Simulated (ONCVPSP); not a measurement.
**Pseudopotential generation for Ho**

System: holmium (Ho, Z = 67), core [Kr] 4d10 5s2, reference valence 4f10 5p6 (an ion of charge +3), valence charge 19.
Method: ONCV potential, PBE, scalar-relativistic, made with ONCVPSP 4.0.1.

### Input
```
# ATOM AND REFERENCE CONFIGURATION
# atsym  z   nc   nv     iexc    psfile
  Ho 67.00   10    2        4      upf
#
#   n    l    f
    1    0    2.00
    2    0    2.00
    2    1    6.00
    3    0    2.00
    3    1    6.00
    3    2   10.00
    4    0    2.00
    4    1    6.00
    4    2   10.00
    5    0    2.00
    4    3   10.00
    5    1    6.00
#
# PSEUDOPOTENTIAL AND OPTIMIZATION
# lmax
    3
#
#   l,   rc,      ep,       ncon, nbas, qcut
    0    2.45    0.02    4    7    3.00
    1    2.35    0.00    4    8    6.50
    2    2.25    0.21    3    7    5.10
    3    1.05    0.00    3    8   18.10
#
# LOCAL POTENTIAL
# lloc, lpopt,  rc(5),   dvloc0
    3    5    1.05    0.00
#
# VANDERBILT-KLEINMAN-BYLANDER PROJECTORs
# l, nproj, debl
    0    1    1.10
    1    2    0.70
    2    2    3.60
    3    0    1.20
#
# MODEL CORE CHARGE
# icmod, fcfact, rcfact
    3    1.50    1.65
#
# LOG DERIVATIVE ANALYSIS
# epsh1, epsh2, depsh
   -4.00    5.00    0.02
#
# OUTPUT GRID
# rlmax, drl
    6.00    0.01
#
# TEST CONFIGURATIONS
# ncnf
    4
# nvcnf
#   n    l    f
    3
    4    3   11.00
    5    1    6.00
    6    0    2.00
#
    3
    4    3   11.00
    5    1    6.00
    6    0    1.00
#
    2
    4    3   11.00
    5    1    6.00
#
    4
    4    3   11.00
    5    1    6.00
    6    0    1.00
    6    1    1.00
#
```

Hardware: 1 CPU thread, shared host.

Command:
```bash
oncvpsp.x < Ho.dat > Ho.out
```

### Output (extracts)
```
ONCVPSP  (Optimized Norm-Conservinng Vanderbilt PSeudopotential)
scalar-relativistic version 4.0.1

#   n    l    f        energy (Ha)
    1    0    2.00    -2.0408175E+03
    2    0    2.00    -3.4236720E+02
    2    1    6.00    -3.0341557E+02
    3    0    2.00    -7.7428413E+01
    3    1    6.00    -6.5527926E+01
    3    2   10.00    -5.0438340E+01
    4    0    2.00    -1.6272842E+01
    4    1    6.00    -1.2353069E+01
    4    2   10.00    -7.0596072E+00
    5    0    2.00    -2.9449494E+00
    4    3   10.00    -1.2895175E+00
    5    1    6.00    -2.0030036E+00

Reference configufation results
  iterations    28
  all-electron total energy (Ha)   -1.26147278D+04

Begin loop to  construct optimized pseudo wave functions
and semi-local pseudopoentials for all angular momenta

WARNING wellstate: moderately localized bound state found for n= 6 l=  0
WARNING scattering state with energy  0.05000000
WARNING will be used for the first projector

   Wellstate for l =  0  n =  8
     eigenvalue =   0.0500
     asymptotic potential =   0.5500
     half-point radius =  7.6550

Calculating optimized projector #   1

 for l=   0

    Fraction of norm inside rc  0.083085
    Optimizing pswf for qcut=   3.00 a_B^-1,  ecut=   4.49 Ha
    Residual kinetic energy error=  2.08D-04 Ha
 ERROR pspot:  first pseudo wave function has node,          program will stop
 ERROR pspot: try changing psp parameters for this l
```

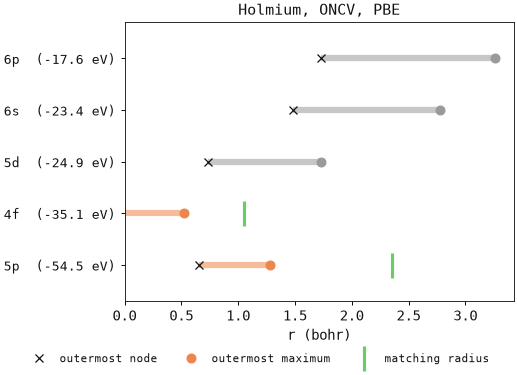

*Outer shells of the all-electron reference atom: each bar runs from the outermost node (or the nucleus) to the outermost maximum of u(r); the tick is the radius chosen for the pseudo-wave. Shells without a tick have no pseudo-wave of their own. Levels, nodes and maxima are from ld1.x, scalar-relativistic.*

- Radii against the shells: 5p: 2.35 bohr, outside the maximum; 4f: 1.05 bohr, outside the maximum.

### Outcome

- outcome: ended with an error

### Diagnosis

The generator stopped with the message “ERROR pspot: first pseudo wave function has node, program will stop”. In words: the optimised pseudo-wave of the first projector has a node, so the radial equation cannot be inverted for a potential. It was at work on the s channel when it stopped.

The ONCVPSP run behind this lasted 0.31 s of wall time on one thread (processor not recorded).
